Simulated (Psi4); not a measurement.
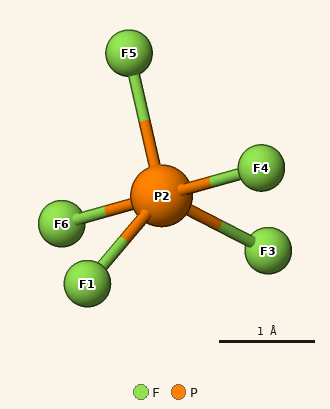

Figure 1. The structure as given in the input (ball-and-stick view, seen at a tilt; atoms are numbered from 1 in the order of the input). Bond lengths as drawn: F–P 1.54 to 1.58 Å.

# Single-point calculation of PF$_{5}$ (charge +1)

System: PF$_{5}$, charge +1, multiplicity 2.
Method: wB97X-V/cc-pVDZ, UKS (Psi4 1.11).

The geometry is that of the parent species in another charge or spin state. The geometry comes from this level: PBE0-D4/def2-TZVP.

## Input file (job.json)
```
{
  "schema_name": "qcschema_input",
  "schema_version": 1,
  "molecule": {
    "schema_name": "qcschema_molecule",
    "schema_version": 2,
    "symbols": ["F", "P", "F", "F", "F", "F"],
    "geometry": [-0.05618156, -2.24612847, 1.85523862, 0.0, 0.0, 0.0, -2.48289226, 1.0039359, -1.14785744, 0.29045091, -1.89550869, -2.28607728, 2.53905492, 1.24221147, -0.70740008, -0.29043201, 1.89550869, 2.28607728],
    "molecular_charge": 1,
    "molecular_multiplicity": 2,
    "fix_symmetry": "c1",
    "fix_com": true,
    "fix_orientation": true
  },
  "driver": "energy",
  "model": {
    "method": "wb97x-v",
    "basis": "cc-pVDZ"
  },
  "keywords": {
    "reference": "uks",
    "puream": true,
    "e_convergence": 1e-09,
    "d_convergence": 1e-08,
    "scf_type": "pk",
    "dft_radial_points": 99,
    "dft_spherical_points": 590,
    "maxiter": 100
  }
}
```

Hardware: 1 thread of Intel Xeon @ 2.50GHz (Skylake/Cascade Lake), 32 GiB of memory available, shared host.

Run as:
```bash
psi4 --qcschema job.json -n 1 --memory 2200MB
```

## The program's output
```
Psi4 1.11 release

   => Loading Basis Set <=

    Name: CC-PVDZ
    Role: ORBITAL
    Keyword: BASIS

         ---------------------------------------------------------
                                   SCF
                              UKS Reference
                        1 Threads,   2098 MiB Core
         ---------------------------------------------------------

  ==> Geometry <==

    Molecular point group: c1
    Full point group: C1

    Geometry (in Bohr), charge = 1, multiplicity = 2:

       Center              X                  Y                   Z               Mass
    ------------   -----------------  -----------------  -----------------  -----------------
         F           -0.056181560000    -2.246128470000     1.855238620000    18.998403162730
         P            0.000000000000     0.000000000000     0.000000000000    30.973761998420
         F           -2.482892260000     1.003935900000    -1.147857440000    18.998403162730
         F            0.290450910000    -1.895508690000    -2.286077280000    18.998403162730
         F            2.539054920000     1.242211470000    -0.707400080000    18.998403162730
         F           -0.290432010000     1.895508690000     2.286077280000    18.998403162730

  Running in c1 symmetry.

  Rotational constants: A =      0.12440  B =      0.10375  C =      0.10375 [cm^-1]
  Rotational constants: A =   3729.55712  B =   3110.27357  C =   3110.24630 [MHz]
  Nuclear repulsion =  407.732982572177264

  Charge       = 1
  Multiplicity = 2
  Electrons    = 59
  Nalpha       = 30
  Nbeta        = 29

  ==> Algorithm <==

  SCF Algorithm Type is PK.
  DIIS enabled.
  MOM disabled.
  Fractional occupation disabled.
  Guess Type is SAD.
  Energy threshold   = 1.00e-09
  Density threshold  = 1.00e-08
  Integral threshold = 1.00e-12

  ==> Primary Basis <==

  Basis Set: CC-PVDZ
    Blend: CC-PVDZ
    Number of shells: 38
    Number of basis functions: 88
    Number of Cartesian functions: 94
    Spherical Harmonics?: true
    Max angular momentum: 2

  ==> DFT Potential <==

   => LibXC <=

    Version 7.1.2

   => Composite Functional: WB97X-V <=

    wB97X-V Hyb-GGA Exchange-Correlation Functional

    Deriv               =              1
    GGA                 =           TRUE
    Meta                =          FALSE

    Exchange Hybrid     =           TRUE
    MP2 Hybrid          =          FALSE

   => Exchange-Correlation Functionals <=

    1.0000   wB97X-V range-separated functional

   => Exact (HF) Exchange <=

    0.8330            HF,LR [omega = 0.3000]
    0.1670               HF

   => LibXC Density Thresholds  <==

    XC_HYB_GGA_XC_WB97X_V:  1.00E-14

   => VV10 Non-Local Parameters <=

    VV10 B              =     6.0000E+00
    VV10 C              =     1.0000E-02

   => Molecular Quadrature <=

    Radial Scheme          =       TREUTLER
    Pruning Scheme         =           NONE
    Nuclear Scheme         =       TREUTLER

    Blocking Scheme        =         OCTREE
    BS radius alpha        =              1
    Pruning alpha          =              1
    Radial Points          =             99
    Spherical Points       =            590
    Total Points           =         334111
    Total Blocks           =           2478
    Max Points             =            256
    Max Functions          =             88
    Weights Tolerance      =       1.00E-15

  ==> Integral Setup <==

  Using in-core PK algorithm.
   Calculation information:
      Number of atoms:                   6
      Number of AO shells:              38
      Number of primitives:            160
      Number of atomic orbitals:        94
      Number of basis functions:        88

      Integral cutoff                 1.00e-12
      Number of threads:                 1

  Performing in-core PK
  Using 23008458 doubles for integral storage.
  We computed 256090 shell quartets total.
  Whereas there are 274911 unique shell quartets.

  Computing range-separated integrals for PK
  We computed 256090 wK shell quartets total.
  Whereas there are 274911 wK unique shell quartets.

  ==> DiskJK: Disk-Based J/K Matrices <==

    J tasked:                  Yes
    K tasked:                  Yes
    wK tasked:                 Yes
    Omega:               3.000E-01
    Memory [MiB]:              898
    Schwarz Cutoff:          1E-12

  Cached 100.0% of DFT collocation blocks in 0.659 [GiB].

  Minimum eigenvalue in the overlap matrix is 2.7716773479E-02.
  Reciprocal condition number of the overlap matrix is 8.4645154830E-03.
    Using symmetric orthogonalization.

  ==> Pre-Iterations <==

  SCF Guess: Superposition of Atomic Densities via on-the-fly atomic UHF (no occupation information).

   -------------------------
    Irrep   Nso     Nmo
   -------------------------
     A         88      88
   -------------------------
    Total      88      88
   -------------------------

  ==> Iterations <==

                        Total Energy        Delta E     RMS |[F,P]|

   @UKS iter SAD:  -840.38219738332384   -8.40382e+02   0.00000e+00
   @UKS iter   1:  -839.77386231792741    6.08335e-01   6.50290e-03 ADIIS/DIIS
   @UKS iter   2:  -839.82364570764059   -4.97834e-02   6.04817e-03 ADIIS/DIIS
   @UKS iter   3:  -839.91086787849235   -8.72222e-02   8.41180e-04 ADIIS/DIIS
   @UKS iter   4:  -839.91236625536180   -1.49838e-03   3.80639e-04 ADIIS/DIIS
   @UKS iter   5:  -839.91273012941656   -3.63874e-04   1.35281e-04 ADIIS/DIIS
   @UKS iter   6:  -839.91281022060116   -8.00912e-05   6.02812e-05 DIIS
   @UKS iter   7:  -839.91283000186741   -1.97813e-05   2.61521e-05 DIIS
   @UKS iter   8:  -839.91284632489374   -1.63230e-05   1.29586e-05 DIIS
   @UKS iter   9:  -839.91285054404273   -4.21915e-06   6.46546e-06 DIIS
[... 23 lines of further cycles ...]
   @UKS iter  33:  -839.91277749822200   -1.46317e-07   1.66378e-05 DIIS
   @UKS iter  34:  -839.91277784296085   -3.44739e-07   1.10913e-05 DIIS
   @UKS iter  35:  -839.91277817770765   -3.34747e-07   3.59854e-06 DIIS
   @UKS iter  36:  -839.91277817991329   -2.20564e-09   3.27034e-06 DIIS
   @UKS iter  37:  -839.91277820657274   -2.66594e-08   1.38304e-06 DIIS
   @UKS iter  38:  -839.91277821190693   -5.33419e-09   4.71767e-07 DIIS
   @UKS iter  39:  -839.91277821265271   -7.45786e-10   5.95341e-08 DIIS
   @UKS iter  40:  -839.91277821267306   -2.03499e-11   1.61710e-08 DIIS
   @UKS iter  41:  -839.91277821274400   -7.09406e-11   1.41269e-08 DIIS
   @UKS iter  42:  -839.91277821270114    4.28599e-11   8.13420e-09 DIIS
  Energy and wave function converged.

  ==> Post-Iterations <==

   Electrons on quadrature grid:
      Nalpha   =   29.9999991507 ; deviation = -8.493e-07
      Nbeta    =   28.9999993529 ; deviation = -6.471e-07
      Ntotal   =   58.9999985036 ; deviation = -1.496e-06

   @Spin Contamination Metric:   5.252299409E-03
   @S^2 Expected:                7.500000000E-01
   @S^2 Observed:                7.552522994E-01
   @S   Expected:                5.000000000E-01
   @S   Observed:                5.000000000E-01

    Orbital Energies [Eh]
    ---------------------

    Alpha Occupied:

       1A    -77.688257     2A    -25.172270     3A    -25.172255
       4A    -25.148225     5A    -25.148205     6A    -25.093886
       7A     -7.228183     8A     -5.384298     9A     -5.383038
      10A     -5.382955    11A     -1.787054    12A     -1.723194
      13A     -1.703294    14A     -1.685966    15A     -1.641891
      16A     -1.134065    17A     -1.033394    18A     -1.032717
      19A     -1.008592    20A     -0.984366    21A     -0.950137
      22A     -0.923881    23A     -0.916552    24A     -0.897700
      25A     -0.890764    26A     -0.874902    27A     -0.867945
      28A     -0.860761    29A     -0.847084    30A     -0.809902

    Alpha Virtual:

      31A     -0.162488    32A     -0.082358    33A     -0.079528
      34A      0.039339    35A      0.161152    36A      0.216562
      37A      0.221689    38A      0.242143    39A      0.296122
      40A      0.308423    41A      0.546340    42A      0.558739
      43A      0.690240    44A      0.841616    45A      0.869190
      46A      0.951791    47A      0.968084    48A      0.985087
      49A      1.004367    50A      1.010302    51A      1.061866
      52A      1.075197    53A      1.089388    54A      1.190843
      55A      1.217649    56A      1.228088    57A      1.242749
      58A      1.376719    59A      1.885681    60A      2.005240
      61A      2.031264    62A      2.130636    63A      2.224941
      64A      3.248970    65A      3.250358    66A      3.264446
      67A      3.269582    68A      3.273273    69A      3.276658
      70A      3.281849    71A      3.284664    72A      3.285977
      73A      3.298594    74A      3.299010    75A      3.301719
      76A      3.304576    77A      3.339574    78A      3.346569
      79A      3.356343    80A      3.458232    81A      3.485745
      82A      3.580577    83A      3.600172    84A      3.616686
      85A      3.636806    86A      3.832153    87A      3.863400
      88A      3.983374

    Beta Occupied:

       1A    -77.688421     2A    -25.165986     3A    -25.165966
       4A    -25.139380     5A    -25.139369     6A    -25.094110
       7A     -7.228382     8A     -5.384582     9A     -5.383261
      10A     -5.383214    11A     -1.773178    12A     -1.706617
      13A     -1.678891    14A     -1.674093    15A     -1.628647
      16A     -1.126742    17A     -1.018060    18A     -1.014521
      19A     -1.004849    20A     -0.932403    21A     -0.927274
      22A     -0.916866    23A     -0.906797    24A     -0.889871
      25A     -0.851274    26A     -0.850536    27A     -0.828602
      28A     -0.803140    29A     -0.791672

    Beta Virtual:

      30A     -0.575511    31A     -0.157794    32A     -0.081096
      33A     -0.072831    34A      0.048754    35A      0.161738
      36A      0.218067    37A      0.221720    38A      0.244431
      39A      0.306845    40A      0.309744    41A      0.548205
      42A      0.559053    43A      0.693944    44A      0.864100
      45A      0.875850    46A      0.968688    47A      0.972526
      48A      0.993266    49A      1.008008    50A      1.013917
      51A      1.065105    52A      1.077607    53A      1.094104
      54A      1.216257    55A      1.224490    56A      1.242669
      57A      1.246221    58A      1.386082    59A      1.896415
      60A      2.012598    61A      2.034305    62A      2.142521
      63A      2.229836    64A      3.254446    65A      3.272353
      66A      3.285604    67A      3.290637    68A      3.293088
      69A      3.293618    70A      3.294396    71A      3.303874
      72A      3.304102    73A      3.325059    74A      3.325804
      75A      3.326835    76A      3.327832    77A      3.347387
      78A      3.347553    79A      3.356876    80A      3.464343
      81A      3.491027    82A      3.589196    83A      3.622556
      84A      3.629487    85A      3.642928    86A      3.839582
      87A      3.866108    88A      3.995936

    Final Occupation by Irrep:
              A
    DOCC [    29 ]
    SOCC [     1 ]
    NA   [    30 ]
    NB   [    29 ]

  @UKS Final Energy:  -839.91277821270114

   => Energetics <=

    Nuclear Repulsion Energy =            407.7329825721772636
    One-Electron Energy =               -1960.4107949371118593
    Two-Electron Energy =                 767.7537050828410656
    DFT Exchange-Correlation Energy =     -55.2319986069572479
    Empirical Dispersion Energy =           0.0000000000000000
    VV10 Nonlocal Energy =                  0.2433276763497667
    Total Energy =                       -839.9127782127011415

  UHF NO Occupations:
  HONO-2 :   28  A 1.9994625
  HONO-1 :   29  A 1.9986550
  HONO-0 :   30  A 1.0000000
  LUNO+0 :   31  A 0.0013450
  LUNO+1 :   32  A 0.0005375
  LUNO+2 :   33  A 0.0005250
  LUNO+3 :   34  A 0.0000442

Computation Completed

Properties will be evaluated at   0.000000,   0.000000,   0.000000 [a0]

Properties computed using the SCF density matrix

 Multipole Moments:

 ------------------------------------------------------------------------------------
     Multipole            Electronic (a.u.)      Nuclear  (a.u.)        Total (a.u.)
 ------------------------------------------------------------------------------------

 L = 1.  Multiply by 2.5417464519 to convert [e a0] to [Debye]
 Dipole X            :          0.2985764           -0.0000000            0.2985764
 Dipole Y            :         -0.1209336            0.0001701           -0.1207635
 Dipole Z            :          0.1382270           -0.0001701            0.1380569
 Magnitude           :                                                    0.3504161

 ------------------------------------------------------------------------------------

	total time  =        371 seconds =       6.18 minutes

    Psi4 run time: 0:06:10.81
```

## File result.json
```
{
 "driver": "energy",
 "model": {
  "method": "wb97x-v",
  "basis": "cc-pVDZ"
 },
 "success": true,
 "return_result": -839.9127782127011,
 "properties": {
  "calcinfo_nbasis": 88,
  "calcinfo_nmo": 88,
  "calcinfo_nalpha": 30,
  "calcinfo_nbeta": 29,
  "calcinfo_natom": 6,
  "nuclear_repulsion_energy": 407.73298257217726,
  "return_energy": -839.9127782127011,
  "scf_one_electron_energy": -1960.4107949371119,
  "scf_two_electron_energy": 767.7537050828411,
  "scf_vv10_energy": 0.2433276763497667,
  "scf_xc_energy": -55.23199860695725,
  "scf_dipole_moment": [0.29857643439045845, -0.12076351724223972, 0.138056918108363],
  "scf_total_energy": -839.9127782127011,
  "scf_iterations": 42
 }
}
```

## Results in brief

- outcome: converged
- total energy: −839.912778 hartree
- basis functions: 88
- ⟨S²⟩: 0.755
- wall time: 6.2 min
- peak memory: 1.2 GiB
